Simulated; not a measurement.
**Si3O: optical response**

Aim: for Si3O, tighten the relaxation for response calculations, get the dielectric function, derive Seebeck coefficients and conductivity over τ and compute the clamped-ion elastic constants.

Method: DFT PBEsol, scalar-relativistic, plane waves, PAW.

## (1) The system as given

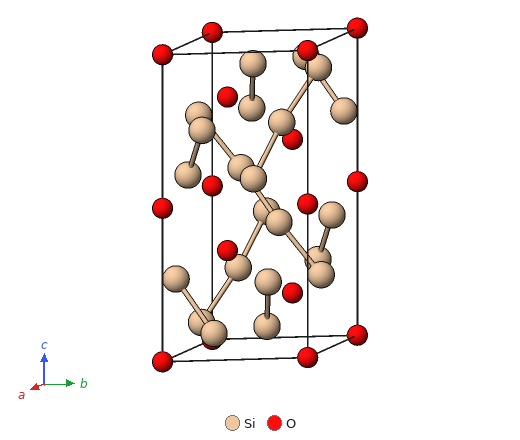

Start, viewed slightly off an axis; silicon light orange, oxygen red. Atoms on the faces are drawn again on the opposite ones. The cell drawn here is the conventional one.

Structure file:

```
CELL_PARAMETERS angstrom
2.73638 1.57985 3.84674
-2.73638 1.57985 3.84674
0.00000 -3.15970 3.84674
ATOMIC_POSITIONS crystal
Si 0.02201 0.47799 0.75000
Si 0.75000 0.02201 0.47799
Si 0.47799 0.75000 0.02201
Si 0.97799 0.52201 0.25000
Si 0.25000 0.97799 0.52201
Si 0.52201 0.25000 0.97799
O 0.50000 0.50000 0.50000
O 0.00000 0.00000 0.00000
```

This is a trial structure built by rule; it need not be a known or stable form of this composition.

This cell was relaxed beforehand with the same method: volume 12.47 Å³/atom, gap on the mesh none (metal).

It is a trial structure (swap of Zr by Si in Zr3O), so another structure or a mixture of phases may lie lower.

## (2) A stricter relaxation, with the smearing for a metal

Response functions are second derivatives at a minimum, so forces and stress are first brought close to zero on the mesh and occupations that the response runs use.

input.yaml reads:

```yaml
crystal:
  lattice:
    - [2.7363819668, 1.5798508651, 3.8467417919]
    - [-2.7363819668, 1.5798508651, 3.8467417919]
    - [0.0, -3.1597017303, 3.8467417919]
  atoms:
    - { symbol: Si, position: [0.0220149014, 0.4779850986, 0.75] }
    - { symbol: Si, position: [0.75, 0.0220149014, 0.4779850986] }
    - { symbol: Si, position: [0.4779850986, 0.75, 0.0220149014] }
    - { symbol: Si, position: [0.9779850986, 0.5220149014, 0.25] }
    - { symbol: Si, position: [0.25, 0.9779850986, 0.5220149014] }
    - { symbol: Si, position: [0.5220149014, 0.25, 0.9779850986] }
    - { symbol: O, position: [0.5, 0.5, 0.5] }
    - { symbol: O, position: [0.0, 0.0, 0.0] }
basis:
  ecutwfc: 420
kpoints:
  mp_grid: { grid: [12, 12, 12] }
hamiltonian:
  xc: pbesol
scf:
  occupations: { method: fermi_dirac, width: 0.15 }
output:
  forces: true
  stress: true
  eigenvalues: true
relax:
  adjacent_minimum: "off"
  f_tol: 0.001
  max_steps: 60
  cell: { stress_tol: 0.01 }
```

Command:

```sh
> dft run input.yaml --threads 2 --pin off --max-ram 6144MiB --backend cpu --events-out ev --progress --plain --runs-dir out
```

The log of the run:

```text
Warning: RAYON_NUM_THREADS=2 ignored (pool sized by the plan → 2); use --threads N
band count auto-derived: 27 (N_el = 36.0; filled up to band 18; 26 by the electrons, moments and atoms)
Engine: dft, aarch64-unknown-linux-gnu
Pseudopotentials: kind: paw
Pseudopotential: Si, paw, valence charge 4, recommended cutoff 420 eV (normal), Si.paw
Pseudopotential: O, paw, valence charge 6, recommended cutoff 420 eV (normal), O.paw
Functional definition: PBEsol
  exchange = pbesol_x
  correlation = pbesol_c
Crystal: 8 atoms, lattice volume = 99.779 Å³
Basis set: ecut = 420 eV, 1921 PW (Γ), exchange–correlation on 72×72×72 points (8 copies of the dense FFT grid, shifted against one another)
Bands: 27, of which v1, the nominal top of the filled ones, is band 18 counted from 1 (17 counted from 0)
Symmetry: 12 space group operations
Space group: R-3c (ITA 167), of the structure as read, at distance tolerance 4.6e-5 Å
k-points: 189 of 1728
Non-local potential: Si, projectors of the file, l = 0: 2, l = 1: 2, l = 2: 2
Non-local potential: O, projectors of the file, l = 0: 2, l = 1: 2, l = 2: 1
PAW form: soft (Blöchl's): semilocal exchange-correlation on the pseudo side does not see the compensation charge
PAW frozen core: Si, regenerated for the run's functional, and the local potential with it (the file was generated under x = pbe(κ = 0.804, μ = 0.2195149727645171), c = pbe(β = 0.06672455060314922))
PAW frozen core: O, regenerated for the run's functional, and the local potential with it (the file was generated under x = pbe(κ = 0.804, μ = 0.2195149727645171), c = pbe(β = 0.06672455060314922))
PAW one-centre angular grid: Si, 110 points (default); XC on 64 Gauss nodes
PAW one-centre angular grid: O, 110 points (default); XC on 64 Gauss nodes
Initial density: superposition of atomic densities (neutral atoms: chi_scale 0, normalization atom), corrected by the library's trained network
Initial wavefunctions: pseudopotential atomic-orbital guess
Functional: x = pbesol(κ = 0.804, μ = 0.12345679012345678), c = pbesol(β = 0.046)
SCF iter   1: F=—  HF=-4845.262172 eV  |F-HF|=—  |Δ(HF+E_count)|=         —  Δρ=1.02e-2  dr2=8.31e-2  ethr=1.77e-3  ⟨swp⟩=6.4  Hψ=27020  notcnv=0
preconditioner: auto → Kerker (q_TF=auto, 2.302 Å⁻¹)  [metal: Δε(μ)=0.008 eV  Ē_g=10.101 eV  σ=0.150 eV  W_gap=0.01  n_scr=20 (ndim 8)  ℏωp=22.3 eV  f_vac=0.000  D(μ)=3.19/eV (n_scr^D=20)]
SCF iter   2: F=—  HF=-4845.249091 eV  |F-HF|=—  |Δ(HF+E_count)|=   1.31e-2  Δρ=4.26e-3  dr2=1.54e-2  ethr=2.31e-4  ⟨swp⟩=1.0  Hψ=6615  notcnv=0
SCF iter   3: F=—  HF=-4845.246296 eV  |F-HF|=—  |Δ(HF+E_count)|=   2.79e-3  Δρ=7.32e-4  dr2=3.62e-4  ethr=4.28e-5  ⟨swp⟩=2.5  Hψ=8626  notcnv=0
SCF iter   4: F=—  HF=-4845.246247 eV  |F-HF|=—  |Δ(HF+E_count)|=   4.96e-5  Δρ=6.76e-5  dr2=3.92e-6  ethr=1.01e-6  ⟨swp⟩=1.5  Hψ=6571  notcnv=0
SCF iter   5: F=—  HF=-4845.246239 eV  |F-HF|=—  |Δ(HF+E_count)|=   7.40e-6  Δρ=1.75e-5  dr2=3.09e-7  ethr=1.09e-8  ⟨swp⟩=2.3  Hψ=8592  notcnv=0
SCF iter   6: F=-4845.246239 eV  HF=-4845.246239 eV  |F-HF|=2.33e-9  |Δ(HF+E_count)|=   2.23e-8  Δρ=2.52e-6  dr2=7.04e-9  ethr=2.78e-10  ⟨swp⟩=5.3  Hψ=21040  notcnv=0
SCF 1 converged in 6 iterations: F = -4845.246239 eV  dr2 = 7.04e-9
relax step   1: F+E_penalty+E_count = -4845.24623943 eV  Δ(F+E_penalty+E_count) = +0.000e0 eV  max|allowed force component| = 2.372e-2 eV/Å  Δτ_max = 0.0000 Å  P = +0.306 GPa  Ω = 99.779 Å³  (6 SCF iters, dr2 threshold 1.00e-7 eV, accepted)
Crystal: 8 atoms, lattice volume = 99.923 Å³
Basis set: ecut = 420 eV, 1933 PW (Γ), exchange–correlation on 72×72×72 points (8 copies of the dense FFT grid, shifted against one another)
Initial density: handed on by an earlier stage of this run
Initial wavefunctions: those handed on with the density
iter 1 solved again at ethr=6.52e-7 eV; its pass at ethr=3.10e-3 eV (dr2=2.35e-4 eV) is discarded
SCF iter   1: F=—  HF=-4845.246607 eV  |F-HF|=—  |Δ(HF+E_count)|=         —  Δρ=3.31e-4  dr2=2.55e-4  ethr=6.52e-7  ⟨swp⟩=2.6  Hψ=25677  notcnv=0
preconditioner: auto → Kerker (q_TF=auto, 2.301 Å⁻¹)  [metal: Δε(μ)=0.003 eV  Ē_g=10.122 eV  σ=0.150 eV  W_gap=0.00  n_scr=20 (ndim 8)  ℏωp=22.3 eV  f_vac=0.000  D(μ)=3.26/eV (n_scr^D=20)]
SCF iter   2: F=—  HF=-4845.246553 eV  |F-HF|=—  |Δ(HF+E_count)|=   5.38e-5  Δρ=1.79e-4  dr2=8.25e-5  ethr=6.52e-7  ⟨swp⟩=1.0  Hψ=5103  notcnv=0
SCF iter   3: F=—  HF=-4845.246528 eV  |F-HF|=—  |Δ(HF+E_count)|=   2.45e-5  Δρ=2.62e-5  dr2=8.44e-7  ethr=2.29e-7  ⟨swp⟩=2.7  Hψ=8013  notcnv=0
iter 4 did not close the SCF: its close was put off for the readings that it lacked (scf_convergence_deferred on its scf_iter line)
SCF iter   4: F=-4845.246528 eV  HF=-4845.246528 eV  |F-HF|=1.75e-8  |Δ(HF+E_count)|=   1.26e-7  Δρ=8.66e-6  dr2=6.34e-8  ethr=2.35e-9  ⟨swp⟩=2.1  Hψ=7860  notcnv=0
iter 5 did not close the SCF: its close was put off for the readings that it lacked (scf_convergence_deferred on its scf_iter line)
SCF iter   5: F=-4845.246528 eV  HF=-4845.246528 eV  |F-HF|=2.46e-11  |Δ(HF+E_count)|=   1.20e-8  Δρ=6.34e-7  dr2=3.14e-10  ethr=1.76e-10  ⟨swp⟩=2.0  Hψ=8517  notcnv=0
SCF iter   6: F=-4845.246528 eV  HF=-4845.246528 eV  |F-HF|=3.64e-12  |Δ(HF+E_count)|=  4.09e-11  Δρ=1.22e-7  dr2=1.39e-11  ethr=1.00e-12  ⟨swp⟩=1.0  Hψ=14021  notcnv=0
SCF 2 converged in 6 iterations: F = -4845.246528 eV  dr2 = 1.39e-11
relax step   2: F+E_penalty+E_count = -4845.24652817 eV  Δ(F+E_penalty+E_count) = -2.887e-4 eV  max|allowed force component| = 2.102e-2 eV/Å  Δτ_max = 0.0009 Å  P = +0.125 GPa  Ω = 99.923 Å³  energy of the carried Pulay correction = -2.330e-4 eV  (6 SCF iters, dr2 threshold 4.91e-7 eV, accepted)
Crystal: 8 atoms, lattice volume = 100.097 Å³
iter 1 solved again at ethr=1.10e-6 eV; its pass at ethr=3.10e-3 eV (dr2=3.94e-4 eV) is discarded
SCF iter   1: F=—  HF=-4845.246630 eV  |F-HF|=—  |Δ(HF+E_count)|=         —  Δρ=4.58e-4  dr2=4.12e-4  ethr=1.10e-6  ⟨swp⟩=2.4  Hψ=24605  notcnv=0
preconditioner: auto → Kerker (q_TF=auto, 2.301 Å⁻¹)  [metal: Δε(μ)=0.006 eV  Ē_g=10.113 eV  σ=0.150 eV  W_gap=0.01  n_scr=20 (ndim 8)  ℏωp=22.3 eV  f_vac=0.000  D(μ)=3.28/eV (n_scr^D=20)]
SCF iter   2: F=—  HF=-4845.246561 eV  |F-HF|=—  |Δ(HF+E_count)|=   6.83e-5  Δρ=2.35e-4  dr2=1.26e-4  ethr=1.10e-6  ⟨swp⟩=1.0  Hψ=5103  notcnv=0
SCF iter   3: F=—  HF=-4845.246525 eV  |F-HF|=—  |Δ(HF+E_count)|=   3.60e-5  Δρ=3.31e-5  dr2=1.46e-6  ethr=3.50e-7  ⟨swp⟩=2.7  Hψ=7995  notcnv=0
SCF iter   4: F=—  HF=-4845.246514 eV  |F-HF|=—  |Δ(HF+E_count)|=   1.09e-5  Δρ=1.05e-5  dr2=9.04e-8  ethr=4.06e-9  ⟨swp⟩=2.4  Hψ=8029  notcnv=0
iter 5 did not close the SCF: its close was put off for the readings that it lacked (scf_convergence_deferred on its scf_iter line)
SCF iter   5: F=-4845.246514 eV  HF=-4845.246514 eV  |F-HF|=2.57e-10  |Δ(HF+E_count)|=   1.56e-8  Δρ=8.75e-7  dr2=7.91e-10  ethr=2.51e-10  ⟨swp⟩=1.9  Hψ=7473  notcnv=0
SCF iter   6: F=-4845.246514 eV  HF=-4845.246514 eV  |F-HF|=7.28e-12  |Δ(HF+E_count)|=  8.55e-11  Δρ=1.74e-7  dr2=2.51e-11  ethr=2.20e-12  ⟨swp⟩=1.0  Hψ=14347  notcnv=0
SCF 3 converged in 6 iterations: F = -4845.246514 eV  dr2 = 2.51e-11
relax step   3: F+E_penalty+E_count = -4845.24651432 eV  Δ(F+E_penalty+E_count) = +1.385e-5 eV  max|allowed force component| = 6.147e-3 eV/Å  Δτ_max = 0.0025 Å  P = -0.076 GPa  Ω = 100.097 Å³  energy of the carried Pulay correction = -5.114e-4 eV  (6 SCF iters, dr2 threshold 7.41e-8 eV, accepted)
[... 12 lines left out ...]
relax step   4: F+E_penalty+E_count = -4845.24665904 eV  Δ(F+E_penalty+E_count) = -1.447e-4 eV  max|allowed force component| = 7.476e-3 eV/Å  Δτ_max = 0.0027 Å  P = +0.047 GPa  Ω = 99.979 Å³  energy of the carried Pulay correction = -3.231e-4 eV  (6 SCF iters, dr2 threshold 3.34e-8 eV, rejected (line search))
[... 11 lines left out ...]
relax step   5: F+E_penalty+E_count = -4845.24667246 eV  Δ(F+E_penalty+E_count) = -1.581e-4 eV  max|allowed force component| = 1.830e-4 eV/Å  Δτ_max = 0.0011 Å  P = +0.001 GPa  Ω = 100.026 Å³  energy of the carried Pulay correction = -3.985e-4 eV  (7 SCF iters, accepted)
[... 17 lines left out ...]
relax step   6: F+E_penalty+E_count = -4845.24700880 eV  Δ(F+E_penalty+E_count) = -3.363e-4 eV  max|allowed force component| = 1.964e-4 eV/Å  Δτ_max = 0.0000 Å  P = +0.007 GPa  Ω = 100.026 Å³  stress off target by 1.90e-2 GPa  SCF on the basis re-selected at this cell (its energy is not comparable with the rows above)  (8 SCF iters)
[... 15 lines left out ...]
relax step   7: F+E_penalty+E_count = -4845.24699578 eV  Δ(F+E_penalty+E_count) = +1.302e-5 eV  max|allowed force component| = 1.500e-5 eV/Å  Δτ_max = 0.0001 Å  P = +0.000 GPa  Ω = 100.033 Å³  energy of the carried Pulay correction = -1.371e-5 eV  (7 SCF iters, dr2 threshold 9.02e-10 eV, accepted)
iter 1 solved again at ethr=1.91e-7 eV; its pass at ethr=3.10e-3 eV (dr2=6.87e-5 eV) is discarded
SCF iter   1: F=—  HF=-4845.247016 eV  |F-HF|=—  |Δ(HF+E_count)|=         —  Δρ=8.11e-7  dr2=2.49e-10  ethr=1.91e-7  ⟨swp⟩=3.0  Hψ=39638  notcnv=0
eigensolver tolerance schedule: the retry pair's looser diagonalisation over-reported the residual by 275762.87 of it (diagonalisation noise at an unbounded share of the residual, at the tolerance the schedule requests for it); recorded, not acted on — ethr = c·dr2/N_el stays at c = 1.0e-1
SCF iter   2: F=—  HF=-4845.247008 eV  |F-HF|=—  |Δ(HF+E_count)|=   7.56e-6  Δρ=3.60e-7  dr2=4.65e-11  ethr=1.00e-12  ⟨swp⟩=3.4  Hψ=12715  notcnv=0
SCF iter   3: F=—  HF=-4845.247008 eV  |F-HF|=—  |Δ(HF+E_count)|=  1.64e-11  Δρ=2.17e-7  dr2=1.73e-11  ethr=1.00e-12  ⟨swp⟩=1.0  Hψ=5103  notcnv=0
iter 4 did not close the SCF: its close was put off for the readings that it lacked (scf_convergence_deferred on its scf_iter line)
SCF iter   4: F=-4845.247008 eV  HF=-4845.247008 eV  |F-HF|=0.00e0  |Δ(HF+E_count)|=  1.00e-11  Δρ=1.22e-8  dr2=2.12e-13  ethr=1.00e-12  ⟨swp⟩=1.0  Hψ=5103  notcnv=0
iter 5 did not close the SCF: its close was put off for the readings that it lacked (scf_convergence_deferred on its scf_iter line)
SCF iter   5: F=-4845.247008 eV  HF=-4845.247008 eV  |F-HF|=0.00e0  |Δ(HF+E_count)|=  9.09e-13  Δρ=7.56e-9  dr2=6.87e-14  ethr=1.00e-12  ⟨swp⟩=1.0  Hψ=5103  notcnv=0
iter 6 did not close the SCF: its close was put off for the readings that it lacked (scf_convergence_deferred on its scf_iter line)
SCF iter   6: F=-4845.247008 eV  HF=-4845.247008 eV  |F-HF|=2.73e-12  |Δ(HF+E_count)|=  9.09e-13  Δρ=2.56e-9  dr2=4.59e-15  ethr=1.00e-12  ⟨swp⟩=1.0  Hψ=5103  notcnv=0
iter 7 did not close the SCF: its close was put off for the readings that it lacked (scf_convergence_deferred on its scf_iter line)
SCF iter   7: F=-4845.247008 eV  HF=-4845.247008 eV  |F-HF|=0.00e0  |Δ(HF+E_count)|=  1.82e-12  Δρ=1.23e-9  dr2=1.16e-15  ethr=1.00e-12  ⟨swp⟩=1.0  Hψ=5103  notcnv=0
SCF iter   8: F=-4845.247008 eV  HF=-4845.247008 eV  |F-HF|=9.09e-13  |Δ(HF+E_count)|=  9.09e-13  Δρ=2.61e-10  dr2=5.11e-17  ethr=1.00e-12  ⟨swp⟩=2.0  Hψ=12121  notcnv=0
SCF 8 converged in 8 iterations: F = -4845.247008 eV  dr2 = 5.11e-17
relax step   8: F+E_penalty+E_count = -4845.24700799 eV  Δ(F+E_penalty+E_count) = -1.221e-5 eV  max|allowed force component| = 1.413e-5 eV/Å  Δτ_max = 0.0000 Å  P = +0.000 GPa  Ω = 100.033 Å³  stress off target by 1.03e-3 GPa  SCF on the basis re-selected at this cell (its energy is not comparable with the rows above)  (8 SCF iters)
basis re-selected at this cell: Δ(F+E_penalty+E_count) = -1.221e-5 eV, ΔP = +0.000 GPa vs the last step (what re-selecting the basis moved, of the pressure what is left beyond the Pulay correction that the steps carried, after the strain that the cell walked since its last selection, with what the two solves' SCF thresholds leave and, on support functions, any second-order correction that the steps lacked; it is no measure of the basis error at this ecutwfc). This SCF's stress stands 1.03e-3 GPa from its target on what of the cell is left free (relax.cell.stress_tol is 1.00e-2 GPa) and its largest allowed force component is 1.41e-5 eV/Å (relax.f_tol is 1.00e-3 eV/Å): within both
SCF converged after 8 iterations
Free energy (F): -4845.247008 eV
Harris-Foulkes:  -4845.247008 eV  (|F-HF|=9.09e-13)
Internal energy: -4844.999679 eV  (E = F + TS)
E sigma→0 (E₀):  -4845.123344 eV
Entropy (-TS):   -0.247329 eV (-30.916 meV/atom)
Fermi energy:    10.699010 eV
--- Per-component energies (eV) ---
  E_band       = 119.601178
  E_kinetic    = 596.005787
  E_local      = -779.666486  (includes V_loc(G=0)·N_el)
  E_nonlocal   = 247.670508
  E_hartree    = 305.660659
  E_xc         = -479.369985
  E_vxc        = -475.212782  (∫ρ·V_xc dr)
  E_paw        = -3292.589714  (= ΣΔE_a)
  E_vpaw       = -80.521765  (= ΣTr[D̂ρ^β])
  E_aug_tail   = 0.004599  (compensation charges beyond the density's cutoff)
  E_ewald      = -1442.974987
  E_core_change = 0.259940  (= ΣΔE_core)
  E_smearing   = -0.247329  (= −TS)
  E_closure    = 0.000000  (closes the sum)
  Σ components = -4845.247008   (vs F -4845.247008, Δ=0.00e0)
--- Forces (eV/Å), atoms counted from 1 ---
  atom   1  Si     0.00001413     0.00000000     0.00000000
  atom   2  Si    -0.00000707     0.00001224    -0.00000000
  atom   3  Si    -0.00000707    -0.00001224     0.00000000
  atom   4  Si    -0.00001413     0.00000000     0.00000000
  atom   5  Si     0.00000707    -0.00001224     0.00000000
  atom   6  Si     0.00000707     0.00001224    -0.00000000
  atom   7  O      0.00000000     0.00000000    -0.00000000
  atom   8  O      0.00000000     0.00000000     0.00000000
  max |Σ_I F_I| component: 6.71e-17 eV/Å
--- Stress (GPa, compression-positive) ---
       -0.000088       0.000000       0.000000
        0.000000      -0.000088      -0.000000
        0.000000      -0.000000       0.001033
  P = ⅓ Tr σ = 0.0003 GPa (0.003 kbar)
--- Band table (eV; the first three rows and the last of 189) ---
  k-point 0: bands = ["-9.6729", "-9.0142", "-1.3937", "1.6531", "1.6531", "2.8634", "2.8634", "3.2863", "3.4473", "3.4473", "4.0234", "4.7877", "5.4460", "6.6123", "6.6123", "9.7096", "9.7096", "10.7445", "11.1650", "11.1650", "12.5751", "13.1520", "13.7878", "13.7878", "14.3687", "16.2305", "17.6302"]
  k-point 1: bands = ["-9.6592", "-9.0227", "-1.4044", "1.3991", "1.6197", "2.6086", "2.9773", "3.3417", "3.5314", "3.8820", "3.9918", "4.6809", "5.6166", "6.6828", "6.7556", "9.1721", "9.7647", "10.9335", "11.0878", "11.2445", "12.6375", "12.8754", "13.6495", "13.8829", "14.6327", "16.6555", "17.1878"]
  k-point 2: bands = ["-9.6196", "-9.0483", "-1.4258", "0.8204", "1.5586", "2.5725", "3.1030", "3.2713", "3.7470", "3.8536", "4.4816", "4.8124", "6.0723", "6.8094", "7.0745", "8.3197", "9.8801", "10.4424", "11.0427", "11.7931", "12.3217", "12.8356", "13.4617", "14.1103", "15.1780", "16.4523", "17.2382"]
  k-point 188: bands = ["-9.2734", "-9.2734", "-0.5780", "-0.5780", "1.3881", "1.3881", "1.3881", "1.3881", "5.6797", "5.6797", "6.4142", "6.4142", "6.4142", "6.4142", "7.8883", "7.8883", "11.3591", "11.3591", "11.3591", "11.3591", "14.6064", "14.6064", "14.6088", "14.6088", "14.6088", "14.6088", "16.3548"]
--- Relaxed structure (6 steps of the walk, 5 accepted, 2 SCFs on fresh bases) ---
  F+E_penalty+E_count = -4845.24700799 eV   max|allowed force component| = 1.413e-5 eV/Å   (the final SCF, on the basis selected at the relaxed cell)
  cell:  # Å, volume = 100.0335 Å³
    - [2.74157205993216, 1.5828473667879432, 3.841983484914133]
    - [-2.74157205993216, 1.5828473667879432, 3.841983484914133]
    - [1.1646723156164249e-34, -3.1656947336258248, 3.841983484893559]
  atoms:
    - { symbol: Si, position: [0.022830011360076063, 0.4771699886399242, 0.7500000000000002] }
    - { symbol: Si, position: [0.7500000000000002, 0.022830011360075952, 0.47716998863992405] }
    - { symbol: Si, position: [0.4771699886399241, 0.7500000000000002, 0.022830011360075952] }
    - { symbol: Si, position: [0.9771699886399242, 0.5228300113600761, 0.2499999999999999] }
    - { symbol: Si, position: [0.25, 0.9771699886399242, 0.5228300113600758] }
    - { symbol: Si, position: [0.522830011360076, 0.25, 0.9771699886399241] }
    - { symbol: O, position: [0.5000000000000001, 0.5000000000000001, 0.5] }
    - { symbol: O, position: [1.1437811382590894e-20, 1.14378113825909e-20, -2.2875622765275076e-20] }
```

Run time: 2 min. Hardware: 2 threads of Arm Neoverse V2, shared host; peak memory 0.66 GiB.

The steps of the relaxation:

| step | E - E(step 1) (eV/cell) | largest force component (eV/Å) | pressure (GPa) | volume (Å³) |
| --- | --- | --- | --- | --- |
| 1 | 0.0000 | 0.0237 | 0.31 | 99.78 |
| 2 | -0.0003 | 0.0210 | 0.13 | 99.92 |
| 3 | -0.0003 | 0.0061 | -0.08 | 100.10 |
| 4 | -0.0004 | 0.0075 | 0.05 | 99.98 |
| 5 | -0.0004 | 0.0002 | 0.00 | 100.03 |
| 6 | -0.0008 | 0.0002 | 0.01 | 100.03 |
| 7 | -0.0008 | 0.0000 | 0.00 | 100.03 |
| 8 | -0.0008 | 0.0000 | 0.00 | 100.03 |

Step 1 is the start. Steps 6, 8 each repeat the geometry before them on a plane-wave basis chosen anew, so the energy can jump there without any move. Step 4 was tried and not accepted.

Lengths and angles in the start's conventional setting:

|  | before | after | change |
| --- | --- | --- | --- |
| a (Å) | 5.473 | 5.483 | +0.2 % |
| b (Å) | 5.473 | 5.483 | +0.2 % |
| c (Å) | 11.540 | 11.526 | -0.1 % |
| volume (Å³/atom) | 12.47 | 12.50 | +0.3 % |
| shortest distance (Å) | 2.231 | 2.231 | 0.0 % |
| space group (0.01 Å) | R-3c | R-3c | same |

The run keeps the 12 symmetry operations of the start, so it could not have lowered the symmetry.

(Part 1 of 2 ends here.)
